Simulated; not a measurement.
## Single-point calculation, with input and output: Zn₂CdTe₃

Zn₂CdTe₃ (P3m1, 12 atoms in the cell), computed with DFT PBE, scalar-relativistic, plane waves, PAW, no spin polarisation.

The structure was made by a generator, so it may or may not be a known phase. Figures and captions count atoms from 1; the log counts them from 0 in places.

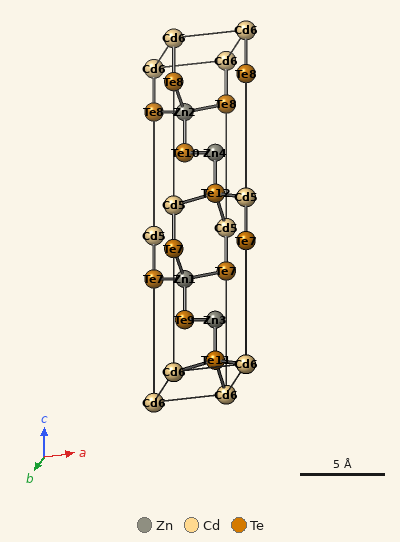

*The structure (ball-and-stick view of the cell of the calculation, seen at an oblique angle; atoms are numbered from 1 in the order of the input). An atom can appear more than once, as a periodic image.*

Near neighbours in the periodic cell (some may lie outside the picture): Zn has 4 Te at 2.67 to 2.71 Å; Cd has 4 Te at 2.81 to 2.85 Å; Te has 1 Cd at 2.85 Å and 3 Zn at 2.71 Å; Te has 4 Zn at 2.68 to 2.71 Å; Te has 3 Cd at 2.81 Å and 1 Zn at 2.67 Å.

Results in brief:

| quantity | value |
| --- | --- |
| outcome | converged |
| space group (tolerance 0.01 Å) | P3m1 (156) |
| electrons treated | 184 |
| free energy | −71669.3580 eV |
| Fermi energy | 7.035 eV |
| gap on the k-point mesh | 0.70 eV |
| pressure | 0.45 GPa |
| largest force (length of the vector) | 0.086 eV/Å |
| hardware | 4 threads of Arm Neoverse V2, 24 GiB of memory available, shared host |
| wall time | 3 s (CPU time 11 s) |
| peak memory | 0.86 GiB |

The input:
```yaml
crystal:
  lattice:
    - [4.4672940057, 0.0, 0.0]
    - [-2.2336470028, 3.8687900951, 0.0]
    - [0.0, 0.0, 22.002018]
  atoms:
    - { symbol: Zn, position: [0.3333333333, 0.6666666667, 0.330245] }
    - { symbol: Zn, position: [0.3333333333, 0.6666666667, 0.830245] }
    - { symbol: Zn, position: [0.6666666667, 0.3333333333, 0.170304] }
    - { symbol: Zn, position: [0.6666666667, 0.3333333333, 0.670304] }
    - { symbol: Cd, position: [0.0, 0.0, 0.498201] }
    - { symbol: Cd, position: [0.0, 0.0, 0.998201] }
    - { symbol: Te, position: [0.0, 0.0, 0.3687805] }
    - { symbol: Te, position: [0.0, 0.0, 0.8687805] }
    - { symbol: Te, position: [0.3333333333, 0.6666666667, 0.208551] }
    - { symbol: Te, position: [0.3333333333, 0.6666666667, 0.708551] }
    - { symbol: Te, position: [0.6666666667, 0.3333333333, 0.0489185] }
    - { symbol: Te, position: [0.6666666667, 0.3333333333, 0.5489185] }
basis:
  ecutwfc: 420
kpoints:
  mp_grid: { grid: [3, 3, 1] }
hamiltonian:
  xc: pbe
scf:
  occupations: { method: gaussian, width: 0.1 }
  lower_state_search: "off"
output:
  forces: true
  stress: true
  eigenvalues: true
```

Launched with:
```bash
dft run input.yaml --threads 4 --pin off --max-ram 8192MiB --backend cpu --events-out ev --progress --plain --runs-dir out
```

What the program printed:
```
Engine: dft, aarch64-unknown-linux-gnu
Pseudopotentials: kind: paw
Pseudopotential: Zn, paw, valence charge 12, recommended cutoff 420 eV (normal), Zn.paw
Pseudopotential: Cd, paw, valence charge 20, recommended cutoff 420 eV (normal), Cd.paw
Pseudopotential: Te, paw, valence charge 16, recommended cutoff 420 eV (normal), Te.paw
Functional definition: PBE
  parameter kappa = 0.804
  parameter beta = 0.06672455060314922
  exchange = pbe_x(kappa = kappa, mu = beta*pi^2/3)
  correlation = pbe_c(beta = beta)
Crystal: 12 atoms, lattice volume = 380.261 Å³
Basis set: ecut = 420 eV, 7459 PW (Γ), exchange–correlation on 60×60×300 points (8 copies of the dense FFT grid, shifted against one another)
Bands: 111, of which v1, the nominal top of the filled ones, is band 92 counted from 1 (91 counted from 0)
Symmetry: 12 space group operations
Space group: P3m1 (ITA 156), of the structure as read, at distance tolerance 7.2e-5 Å
k-points: 3 of 9 (time reversal used)
Non-local potential: Zn, projectors of the file, l = 0: 2, l = 1: 2, l = 2: 3, l = 3: 1
Non-local potential: Cd, projectors of the file, l = 0: 3, l = 1: 2, l = 2: 2, l = 3: 1
Non-local potential: Te, projectors of the file, l = 0: 2, l = 1: 2, l = 2: 2, l = 3: 2
PAW form: soft (Blöchl's): semilocal exchange-correlation on the pseudo side does not see the compensation charge
PAW one-centre angular grid: Zn, 590 points (default); XC on 64 Gauss nodes
PAW one-centre angular grid: Cd, 590 points (default); XC on 64 Gauss nodes
PAW one-centre angular grid: Te, 590 points (default); XC on 64 Gauss nodes
Initial density: superposition of atomic densities (neutral atoms: chi_scale 0, normalization atom), corrected by the library's trained network
Initial wavefunctions: pseudopotential atomic-orbital guess
Functional: x = pbe(κ = 0.804, μ = 0.2195149727645171), c = pbe(β = 0.06672455060314922)
SCF iter   1: F=—  HF=-71669.355626 eV  |F-HF|=—  |Δ(HF+E_count)|=         —  Δρ=1.64e-3  dr2=1.26e-2  ethr=1.77e-3  ⟨swp⟩=11.0  Hψ=1541  notcnv=0  defer=1
preconditioner: auto → Resta (q_TF=auto, 2.417 Å⁻¹)  ε∞=4.6  [insulator: Δε(μ)=0.706 eV  Ē_g=10.363 eV  σ=0.100 eV  W_gap=1.00  n_scr=94 (ndim 8)  ℏωp=19.8 eV  f_vac=0.149  D(μ)=0.00/eV (n_scr^D=0)  ε∞_Penn≈4.6]
SCF iter   2: F=—  HF=-71669.357327 eV  |F-HF|=—  |Δ(HF+E_count)|=   1.70e-3  Δρ=8.58e-4  dr2=3.28e-3  ethr=6.87e-6  ⟨swp⟩=2.3  Hψ=547  notcnv=0  defer=1
SCF iter   3: F=—  HF=-71669.357568 eV  |F-HF|=—  |Δ(HF+E_count)|=   2.41e-4  Δρ=3.08e-4  dr2=4.08e-4  ethr=1.78e-6  ⟨swp⟩=2.7  Hψ=527  notcnv=0
automatic band count: iteration 3 solves 106 bands in place of 111: the levels show a gap, and the empty bands left out lie too high to hold charge; the band table lists the bands solved (type scf.n_extra_bands for more)
SCF iter   4: F=—  HF=-71669.357674 eV  |F-HF|=—  |Δ(HF+E_count)|=   1.07e-4  Δρ=1.20e-4  dr2=7.26e-5  ethr=2.22e-7  ⟨swp⟩=2.0  Hψ=458  notcnv=0
SCF iter   5: F=—  HF=-71669.357967 eV  |F-HF|=—  |Δ(HF+E_count)|=   2.93e-4  Δρ=1.02e-4  dr2=3.11e-5  ethr=3.94e-8  ⟨swp⟩=2.0  Hψ=424  notcnv=0
SCF iter   6: F=—  HF=-71669.357970 eV  |F-HF|=—  |Δ(HF+E_count)|=   2.68e-6  Δρ=2.60e-5  dr2=4.36e-6  ethr=1.69e-8  ⟨swp⟩=2.0  Hψ=404  notcnv=0
SCF iter   7: F=—  HF=-71669.357976 eV  |F-HF|=—  |Δ(HF+E_count)|=   5.87e-6  Δρ=7.42e-6  dr2=2.78e-7  ethr=2.37e-9  ⟨swp⟩=2.0  Hψ=458  notcnv=0
SCF iter   8: F=-71669.357976 eV  HF=-71669.357976 eV  |F-HF|=1.98e-8  |Δ(HF+E_count)|=   3.91e-7  Δρ=3.35e-6  dr2=5.67e-8  ethr=5.43e-11  ⟨swp⟩=10.0  Hψ=1260  notcnv=0
SCF 1 converged in 8 iterations: F = -71669.357976 eV  dr2 = 5.67e-8
  greatest PAW one-centre occupation: 1.000 electrons in one spin orbital (limit 2), on the Cd atom at site 5 (counted from 0), in its partial waves of l = 0
```

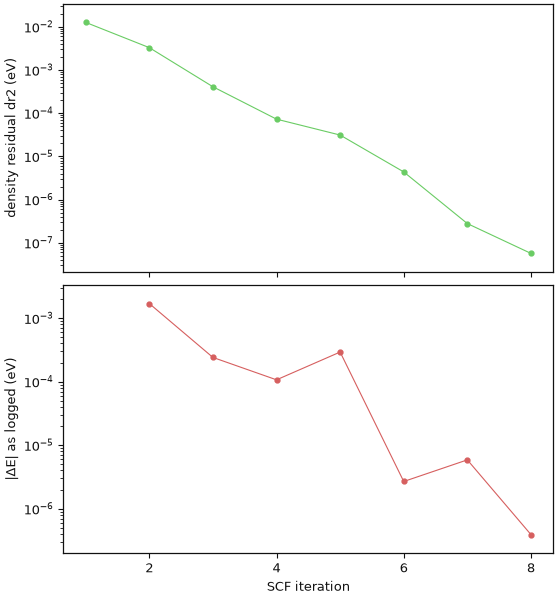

*Convergence of the self-consistent field: density residual dr2 and size of the energy change against the SCF iteration.*

The residual falls at every step.

```
SCF converged after 8 iterations
Free energy (F): -71669.357976 eV
Harris-Foulkes:  -71669.357976 eV  (|F-HF|=1.98e-8)
Internal energy: -71669.357976 eV  (E = F + TS)
E sigma→0 (E₀):  -71669.357976 eV
Entropy (-TS):   -0.000000 eV (-0.000 meV/atom)
Fermi energy:    7.035268 eV
--- Per-component energies (eV) ---
  E_band       = -2745.727922
  E_kinetic    = 2614.599931
  E_local      = -24802.891684  (includes V_loc(G=0)·N_el)
  E_nonlocal   = 663.801163
  E_hartree    = 12503.293142
  E_xc         = -1644.062112
  E_vxc        = -1270.722089  (∫ρ·V_xc dr)
  E_paw        = -43457.463021  (= ΣΔE_a)
  E_vpaw       = -4957.099026  (= ΣTr[D̂ρ^β])
  E_aug_tail   = -0.002561  (compensation charges beyond the density's cutoff)
  E_ewald      = -17546.632835
  E_smearing   = -0.000000  (= −TS)
  E_closure    = 0.000000  (closes the sum)
  Σ components = -71669.357976   (vs F -71669.357976, Δ=0.00e0)
--- Forces (eV/Å), atoms counted from 1 ---
  atom   1  Zn    -0.00000000     0.00000000    -0.05010807
  atom   2  Zn    -0.00000000     0.00000000    -0.05010807
  atom   3  Zn     0.00000000     0.00000000    -0.05349498
  atom   4  Zn     0.00000000     0.00000000    -0.05349498
  atom   5  Cd    -0.00000000     0.00000000    -0.05256627
  atom   6  Cd    -0.00000000     0.00000000    -0.05256627
  atom   7  Te     0.00000000    -0.00000000     0.01648790
  atom   8  Te     0.00000000    -0.00000000     0.01648790
  atom   9  Te     0.00000000    -0.00000000     0.05380372
  atom  10  Te     0.00000000    -0.00000000     0.05380372
  atom  11  Te     0.00000000    -0.00000000     0.08590812
  atom  12  Te     0.00000000    -0.00000000     0.08590812
  max |Σ_I F_I| component: 6.08e-5 eV/Å
--- Stress (GPa, compression-positive) ---
        0.926020       0.000000      -0.000000
        0.000000       0.926020       0.000000
       -0.000000       0.000000      -0.499372
  P = ⅓ Tr σ = 0.4509 GPa (4.509 kbar)
--- Band table (eV) ---
  k-point 0: bands = ["-95.4744", "-95.4744", "-56.5390", "-56.5390", "-56.5361", "-56.5361", "-56.5360", "-56.5360", "-29.4895", "-29.4895", "-29.4853", "-29.4853", "-29.4796", "-29.4796", "-29.4796", "-29.4796", "-29.4745", "-29.4745", "-29.4745", "-29.4745", "-29.4689", "-29.4689", "-29.4689", "-29.4689", "-29.4594", "-29.4594", "-29.4594", "-29.4594", "-29.2822", "-29.2822", "-29.2658", "-29.2658", "-29.2658", "-29.2658", "-29.2308", "-29.2308", "-29.2308", "-29.2308", "-4.7109", "-4.6449", "-4.4423", "-4.2741", "-4.1248", "-4.0214", "-1.5800", "-1.5800", "-1.5800", "-1.5800", "-1.4474", "-1.4362", "-1.3777", "-1.3777", "-1.3777", "-1.3777", "-0.1527", "-0.1527", "-0.1519", "-0.1519", "-0.1463", "-0.1243", "-0.1243", "-0.1237", "-0.1237", "-0.1198", "-0.0117", "0.0143", "0.0143", "0.0143", "0.0143", "0.0259", "0.0259", "0.0260", "0.0260", "0.0708", "1.9250", "2.7330", "2.8877", "4.6497", "4.8016", "5.7502", "5.7502", "5.8200", "5.8200", "6.0714", "6.0714", "6.2437", "6.2437", "6.5353", "6.5645", "6.5645", "6.6816", "6.6816", "7.3794", "8.1025", "8.1444", "8.2762", "8.8392", "8.9526", "10.9980", "11.0504", "11.0504", "11.0561", "11.2754", "11.2754", "11.4523", "11.4523"]
  k-point 1: bands = ["-95.4744", "-95.4744", "-56.5390", "-56.5390", "-56.5361", "-56.5361", "-56.5361", "-56.5361", "-29.4891", "-29.4891", "-29.4850", "-29.4850", "-29.4798", "-29.4798", "-29.4796", "-29.4796", "-29.4747", "-29.4747", "-29.4745", "-29.4745", "-29.4689", "-29.4689", "-29.4683", "-29.4683", "-29.4594", "-29.4594", "-29.4587", "-29.4587", "-29.2819", "-29.2819", "-29.2660", "-29.2660", "-29.2658", "-29.2658", "-29.2308", "-29.2308", "-29.2302", "-29.2302", "-4.2663", "-4.2245", "-4.1053", "-4.0150", "-3.9086", "-3.8608", "-1.5276", "-1.5276", "-1.4650", "-1.4648", "-1.3987", "-1.3977", "-1.3605", "-1.3605", "-1.2360", "-1.2354", "-0.1209", "-0.1171", "-0.1114", "-0.1107", "-0.0893", "-0.0841", "-0.0721", "-0.0715", "-0.0402", "-0.0313", "-0.0054", "0.0057", "0.0187", "0.0188", "0.0191", "0.0253", "0.0325", "0.0328", "0.1286", "0.1654", "2.1283", "2.2589", "2.4996", "2.6585", "3.2306", "3.2721", "3.9195", "4.2493", "4.6604", "4.8761", "4.9811", "5.1313", "5.2884", "5.5553", "5.6651", "5.6739", "5.8880", "6.0700", "8.5455", "8.9805", "9.1190", "9.1795", "9.5830", "9.6958", "9.8491", "9.9658", "11.1642", "11.4294", "11.7127", "11.7402", "11.8371", "12.2476"]
  k-point 2: bands = ["-95.4744", "-95.4744", "-56.5390", "-56.5390", "-56.5361", "-56.5361", "-56.5361", "-56.5361", "-29.4889", "-29.4889", "-29.4848", "-29.4848", "-29.4798", "-29.4798", "-29.4797", "-29.4797", "-29.4747", "-29.4747", "-29.4746", "-29.4746", "-29.4685", "-29.4685", "-29.4684", "-29.4684", "-29.4589", "-29.4589", "-29.4588", "-29.4588", "-29.2818", "-29.2818", "-29.2660", "-29.2660", "-29.2658", "-29.2658", "-29.2304", "-29.2303", "-29.2303", "-29.2303", "-3.9391", "-3.9391", "-3.8766", "-3.8766", "-3.8743", "-3.8742", "-1.5311", "-1.5306", "-1.3978", "-1.3977", "-1.3842", "-1.3841", "-1.3819", "-1.3818", "-1.0145", "-1.0145", "-0.0978", "-0.0969", "-0.0899", "-0.0897", "-0.0782", "-0.0778", "-0.0037", "-0.0027", "-0.0025", "-0.0016", "-0.0006", "-0.0004", "0.0169", "0.0177", "0.0195", "0.0206", "0.1882", "0.1899", "0.2102", "0.2112", "2.0499", "2.0566", "2.0823", "2.0861", "2.5397", "2.6024", "3.7454", "3.8034", "3.9980", "4.0155", "4.0462", "4.3174", "4.9268", "4.9283", "4.9440", "5.1849", "5.2485", "5.2954", "9.4224", "9.5381", "9.5434", "10.1164", "10.2625", "10.3322", "11.0774", "11.2390", "11.3904", "11.6808", "11.8042", "12.1942", "12.2337", "12.3540"]
```

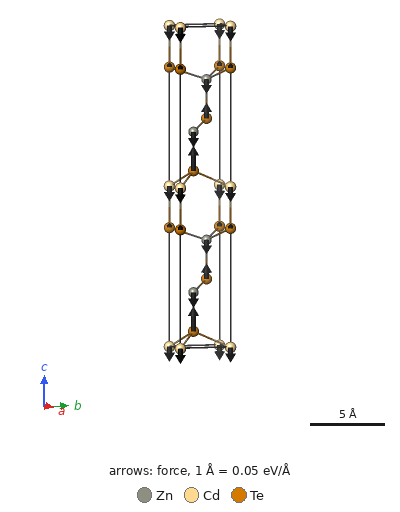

*Forces on the atoms as black arrows (ball-and-stick view of the cell of the calculation, seen at an oblique angle).*

The largest act on Te11, Te12 (0.09 eV/Å); Te9, Te10 (0.05 eV/Å); Zn3, Zn4 (0.05 eV/Å); Cd5, Cd6 (0.05 eV/Å), among others. Atoms are counted from 1 in the order of the input and aren't labelled in the picture. The geometry is not a stationary point of this energy.

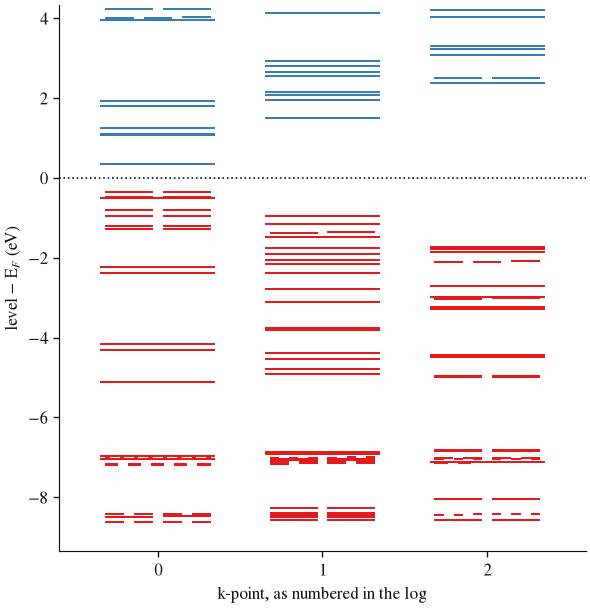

*Kohn–Sham levels near the Fermi level (dotted) at the few k-points that the log prints; levels within 0.02 eV of each other stand side by side.*

Among these points the highest filled and lowest empty levels are 0.70 eV apart, which is the gap on the mesh.
